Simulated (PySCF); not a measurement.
Input

```
{"job": {"xc": "mPW1PW91", "basis": "pcSseg-1", "solvent": "tetrahydrofuran", "kind": "nmr", "pop": true}, "charge": 0, "multiplicity": 1}
C     -1.524313     1.509578     0.687047
Si    -0.691359    -0.050263    -0.001890
C     -1.133113    -0.370553    -1.828682
C     -1.048001    -1.598071     1.052552
C      1.181243     0.236412     0.066433
N      1.748928     1.303387     0.501291
N      3.072687     1.291486     0.456945
C      3.554583     0.202929    -0.018126
S      2.352532    -0.959974    -0.474551
H     -1.261067     2.384449     0.101573
H     -1.213908     1.699443     1.709342
H     -2.605405     1.413102     0.677630
H     -0.595769    -1.229361    -2.221615
H     -0.886523     0.484666    -2.451453
H     -2.194589    -0.565964    -1.944984
H     -0.753851    -1.448163     2.087490
H     -2.105947    -1.841202     1.043907
H     -0.508448    -2.464375     0.679552
H      4.602515     0.011722    -0.129925
```

Launched as:

```sh
OMP_NUM_THREADS=1 python ens_run.py task.json out
```

Geometry: GFN2-xTB.

Computed with mPW1PW91/pcSseg-1, SCF density, in a tetrahydrofuran solvent model, non-relativistic (PySCF 2.14.0).

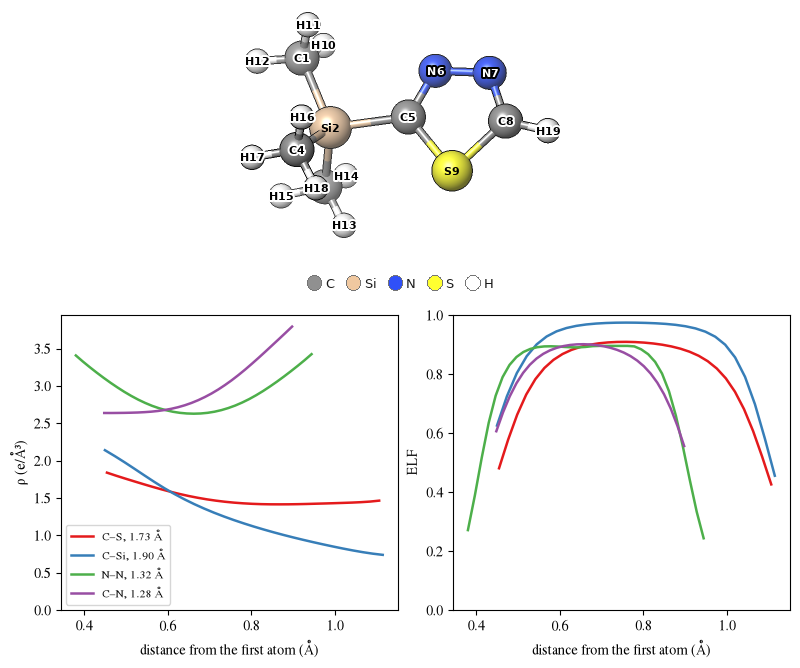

C5H10N2SSi (SMILES C[Si](C)(C)c1nncs1). Electron density and ELF along straight lines between neighbouring atoms. The curves leave out the atomic cores. The structure is drawn too.

Compare the contacts.

C–S (1.73 Å): the density is about 1.4 e/Å³ at the midpoint; the ELF peaks at about 0.90 between the atoms; localised, covalent bonding.
C–Si (1.90 Å): ρ at the midpoint is about 0.91 e/Å³; the ELF peaks at about 1 between the atoms, as expected for a covalent bond.
N–N (1.32 Å): ρ at the midpoint is about 2.6 e/Å³; the ELF peaks at about 0.90 between the atoms; a covalent bond.
C–N (1.28 Å): ρ at the midpoint is about 2.7 e/Å³; the ELF peaks at about 0.90 between the atoms; localised, covalent bonding.

Cost: the mPW1PW91/pcSseg-1 NMR shielding run behind this (19 atoms in its input) needed 47 s of wall time on one thread of Intel Xeon Platinum 8581C, with a peak memory of 1.1 GiB. The host was shared with other jobs.
